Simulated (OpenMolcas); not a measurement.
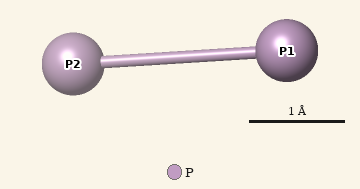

*The structure as given in the input (ball-and-stick view, seen at a tilt; atoms are numbered from 1 in the order of the input).*

Run report: P2, single-point calculation (part 1 of 2)

System: P2 (diphosphorus).
Method: ACPF/STO-3G, RHF (OpenMolcas 26.06).

A bond length was changed on purpose from its optimised value. The run did not end well.

Input
```
>>> EXPORT MOLCAS_PRINT=2
&GATEWAY
BASLIB=$CurrDir
COORD
2
angstrom
P        0.000000       0.000000      -0.473400
P        0.000000       0.000000       1.893400
BASIS=STO-3G
GROUP=NoSym
&SEWARD
&SCF
THRESHOLDS=1e-10 1e-07 1e-07 1e-05
PRORBITALS=1 1
&MOTRA
FROZEN=10
&GUGA
ELECTRONS=10
SPIN=1
INACTIVE=5
ACTIVE=0
CIALL=1
&CPF
ACPF
```

Run as:
```bash
export MOLCAS_MEM=1860
pymolcas job.input > job.log
```

The program's output
```
--- Start Module: gateway ---

                                              &GATEWAY

                       available to each process: 1.9 GB of memory, 1 thread

 Basis Set     1 Label: P.STO-3G
 Basis set is read from library:.
 basistype.tbl is not found

++    Symmetry information:
      ---------------------

                    Character Table for C1

                             E
                    a        1  x, y, xy, Rz, z, xz, Ry, yz, Rx, I
--

++    Basis set information:
      ----------------------

      Basis set label: P.STO-3G.........

      Electronic valence basis set:
      ------------------
      Associated Effective Charge  15.000000 au
      Associated Actual Charge     15.000000 au
      Nuclear Model: Point charge

      Shell  nPrim  nBasis  Cartesian Spherical Contaminant
         s       9       3        X
         p       6       2        X
--

++    Molecular structure info:
      -------------------------

                    ************************************************
                    **** Cartesian Coordinates / bohr, angstrom ****
                    ************************************************

     Center  Label                x              y              z                     x              y              z
        1      P1               0.000000       0.000000      -0.894596              0.000000       0.000000      -0.473400
        2      P2               0.000000       0.000000       3.578007              0.000000       0.000000       1.893400
--

            Nuclear Potential Energy             50.30626685 au

--- Stop Module: gateway /rc=_RC_ALL_IS_WELL_ ---

--- Start Module: seward ---

                                              &SEWARD

                       available to each process: 1.9 GB of memory, 1 thread

               SEWARD will generate:
                  Multipole Moment integrals up to order  2
                  Kinetic Energy integrals
                  Nuclear Attraction integrals (point charge)
                  One-Electron Hamiltonian integrals
                  Velocity integrals
                  Orbital angular momentum around (  0.0000   0.0000   1.3417 )
                  Velocity quadrupole around (  0.0000   0.0000   1.3417 )
                  Two-Electron Repulsion integrals

                   Integrals are discarded if absolute value <: 1.00E-14
                   Integral cutoff threshold is set to       <: 1.00E-16

            Nuclear Potential Energy             50.30626685 au

      Basis set specifications :
      Symmetry species         a
      Basis functions           18

--- Stop Module: seward /rc=_RC_ALL_IS_WELL_ ---

--- Start Module: scf ---

                                                &SCF

                       available to each process: 1.9 GB of memory, 1 thread

++    Input section:
      --------------

      Header of the integral files:

      Cartesian coordinates in angstrom:
      -----------------------------------------------------
      No.  Label        X            Y            Z
      -----------------------------------------------------
       1   P1         0.00000000   0.00000000  -0.47340000
       2   P2         0.00000000   0.00000000   1.89340000
      -----------------------------------------------------
      Nuclear repulsion energy =   50.30626685
--

++    Orbital specifications:
      -----------------------

      Symmetry species               1
                                     a
      Frozen orbitals                0
      Occupied orbitals             15
      Secondary orbitals             3
      Deleted orbitals               0
      Total number of orbitals      18
      Number of basis functions     18
--

      Molecular charge                           0.000

++    Optimization specifications:
      ----------------------------

      SCF Algorithm: Conventional
      Minimized density differences are used
      Number of density matrices in core                 5
      Maximum number of NDDO SCF iterations            400
      Maximum number of HF SCF iterations              400
      Threshold for SCF energy change             1.00E-10
      Threshold for density matrix                1.00E-07
      Threshold for Fock matrix                   1.00E-07
      Threshold for linear dependence             1.00E-09
      Threshold at which DIIS is turned on        1.50E-01
      Maximum depth in the DIIS procedure                5
      Maximum depth in the BFGS Hessian update          30
      Threshold at which QNR/C2DIIS is turned on  7.50E-02
      Threshold for Norm(delta) (QNR/C2DIIS)      1.00E-05
      All orbitals punched on: SCFORB
--

      Input vectors read from INPORB
      Orbital file label: *Guess orbitals

++ Convergence information
                                   SCF        iterations: Energy and convergence statistics

Iter     Tot. SCF        One-elec.       Two-elec.     Energy      Max Dij or  Max Fij      DNorm      TNorm      AccCon     Time
         Energy          Energy          Energy        Change      Delta Norm                                                in Sec.
   1  -673.546321268 -1041.971447216   318.118859102   0.00E+00    5.42E-02*   1.66E-01*    9.18E+00   9.28E+01   None         0.
   2  -673.570911719 -1041.528943875   317.651765309  -2.46E-02*   1.13E-02*   1.00E-02*    2.76E-01   9.27E+01   EDIIS        0.
   3  -673.571047973 -1041.521313454   317.643998634  -1.36E-04*   1.79E-03*   1.24E-03*    2.28E-02   9.27E+01   c2DIIS       0.
   4  -673.571051950 -1041.524607810   317.647289013  -3.98E-06*   1.94E-04*   1.71E-04*    3.12E-04   9.27E+01   QNRc2DIIS    0.
   5  -673.571052031 -1041.525263390   317.647944512  -8.09E-08*   5.39E-05*   3.73E-05*    8.46E-06   9.27E+01   QNRc2DIIS    0.
   6  -673.571052035 -1041.525435039   317.648116157  -4.03E-09*   3.94E-08    1.78E-07*    2.95E-04   9.27E+01   QNRc2DIIS    0.
   7  -673.571052035 -1041.525434579   317.648115697  -2.27E-13    4.30E-10    2.70E-09     5.38E-04   9.27E+01   QNRc2DIIS    0.

       Convergence after   7 Iterations
--

 *****************************************************************************************************************************
 *                                             SCF/KS-DFT Program, Final results                                             *
 *                                                       Final Results                                                       *
 *****************************************************************************************************************************

::    Total SCF energy                               -673.5710520352
      One-electron energy                           -1041.5254345785
      Two-electron energy                             317.6481156968
      Nuclear repulsion energy                         50.3062668465
      Kinetic energy (interpolated)                   666.5524734376
      Virial theorem                                    1.0105296715
      Total spin, S(S+1)                                0.0000000000
      Total spin, S                                     0.0000000000
      Max non-diagonal density matrix element           0.0000000007
      Max non-diagonal Fock matrix element              0.0000000000

      All orbitals with orbital energies smaller than  E(LUMO)+0.5 are printed

++    Molecular orbitals:
      -------------------

      Title: SCF orbitals

      Molecular orbitals for symmetry species 1: a

          Orbital            1         2         3         4         5         6         7         8         9        10
          Energy          -78.7773  -78.7773   -7.1250   -7.1236   -4.9455   -4.9455   -4.9455   -4.9445   -4.9445   -4.9428
          Occ. No.          2.0000    2.0000    2.0000    2.0000    2.0000    2.0000    2.0000    2.0000    2.0000    2.0000

          Orbital           11        12        13        14        15        16        17        18
          Energy           -0.6849   -0.5098   -0.1994   -0.1246   -0.1246    0.1727    0.1727    0.3755
          Occ. No.          2.0000    2.0000    2.0000    2.0000    2.0000    0.0000    0.0000    0.0000

--

++    Molecular charges:
      ------------------

      Mulliken charges per centre and basis function type
      ---------------------------------------------------

                P1      P2
      1s       5.9499  5.9499
      2px      3.0000  3.0000
      2pz      3.0501  3.0501
      2py      3.0000  3.0000
      Total   15.0000 15.0000

      N-E      0.0000 -0.0000

      Total electronic charge=   30.000000

      Total            charge=   -0.000000
--

++    Molecular properties:
      ---------------------

      Charge (e):
                      =   -0.0000
      Dipole Moment (debye):
      Origin of the operator (angstrom)=    0.0000    0.0000    0.7100
                   X=  2.5537E-15               Y= -1.1370E-16               Z= -3.0738E-09           Total=  3.0738E-09
      Quadrupole Moment (debye*angstrom):
      Origin of the operator (angstrom)=    0.0000    0.0000    0.7100
                  XX= -2.0460E+01              XY= -1.8247E-16              XZ=  9.2697E-14              YY= -2.0460E+01
                  YZ= -8.5353E-14              ZZ= -2.3404E+01
      In traceless form (debye*angstrom)
                  XX=  1.4724E+00              XY= -2.7371E-16              XZ=  1.3905E-13              YY=  1.4724E+00
                  YZ= -1.2803E-13              ZZ= -2.9448E+00
--

--- Stop Module: scf /rc=_RC_ALL_IS_WELL_ ---

--- Start Module: motra ---

                                               &MOTRA

                       available to each process: 1.9 GB of memory, 1 thread

      *** WARNING: Default frozen orbitals is overwritten by user input.
      *** Default values:  10

      Header of the integral files:

      Header of MO coefficients source file:
      * SCF orbitals

      Cartesian coordinates in angstrom:
      -----------------------------------------------------
      No.  Label        X            Y            Z
      -----------------------------------------------------
       1   P1         0.00000000   0.00000000  -0.47340000
       2   P2         0.00000000   0.00000000   1.89340000
      -----------------------------------------------------
      Nuclear repulsion energy =   50.30626685

      Orbital specifications:
      -----------------------

      Symmetry species:              1
      Number of basis functions:    18
      Frozen orbitals:              10
      Deleted orbitals:              0
      Number of orbitals used:       8

       SYMMETRY  BASIS FUNCTIONS       ORBITALS      INTEGRALS   CPU(SEC)  I/O(SEC)
        1 1 1 1   18  18  18  18     8   8   8   8         666       0.00      0.00

       TOTAL CPU TIME(SEC)    0.00TOTAL I/O TIME(SEC)    0.00

--- Stop Module: motra /rc=_RC_ALL_IS_WELL_ ---

--- Start Module: guga ---

                                               &GUGA

                       available to each process: 1.9 GB of memory, 1 thread

      ************************************************************************************************************************
      *                                                        Title:                                                        *
      *                                                 (No title was given)                                                 *
      ************************************************************************************************************************

      ALL SINGLE AND DOUBLE REPLACEMENTS

      NUMBER OF ELECTRONS IN CI        10
      TOTAL SPIN QUANTUM NUMBER      0.00

              ORBITALS PER SYMMETRY
                  1
      INACTIVE    5
      ACTIVE      0
      VALENCE     0
      CORE        0
      ONEOCC      0
  Number of vertices                   35                   27

      INTERNAL CONFIGURATIONS (FORMAL)

      NUMBER OF VALENCE STATES               1
      NUMBER OF DOUBLET COUPLED SINGLES      5
      NUMBER OF TRIPLET COUPLED DOUBLES     10
      NUMBER OF SINGLET COUPLED DOUBLES     15

      ONE CLOSED SHELL REFERENCE STATE
      WAVE-FUNCTION SYMMETRY LABEL:  1

      INTERNAL CONFIGURATIONS (REAL)

      NUMBER OF VALENCE STATES               1
      NUMBER OF DOUBLET COUPLED SINGLES      5
      NUMBER OF TRIPLET COUPLED DOUBLES     10
      NUMBER OF SINGLET COUPLED DOUBLES     15

      COEFFICIENTS FOR DIAG      187
      TIME FOR DIAG                0

      COEFFICIENTS FOR ABCI       55
      MAXIMUM NUMBER OF ELEMENTS     9
      TIME FOR ABCI                0

      COEFFICIENTS FOR IJKL     1010
      TIME FOR IJKL                0

      COEFFICIENTS FOR AIBJ      435
      DIFFERENT TYPES       10       15      100      150       40       60       30
      TIME FOR AIBJ                0

      COEFFICIENTS FOR AIJK      715
      TIME FOR AIJK                0

      COEFFICIENTS FOR IJ        120

      COEFFICIENTS FOR AI         60
      TIME FOR ONEEL               0
--- Stop Module: guga /rc=_RC_ALL_IS_WELL_ ---

--- Start Module: cpf ---

                                                &CPF

                       available to each process: 1.9 GB of memory, 1 thread

      ************************************************************************************************************************
      *                                                        Title:                                                        *
      *                                                ( No title was given )                                                *
      ************************************************************************************************************************
```

Timing: the OpenMolcas run behind this (2 atoms in its input) lasted 1.7 s of wall time on one thread of Arm Neoverse V1. The host was shared, so the time is rough.
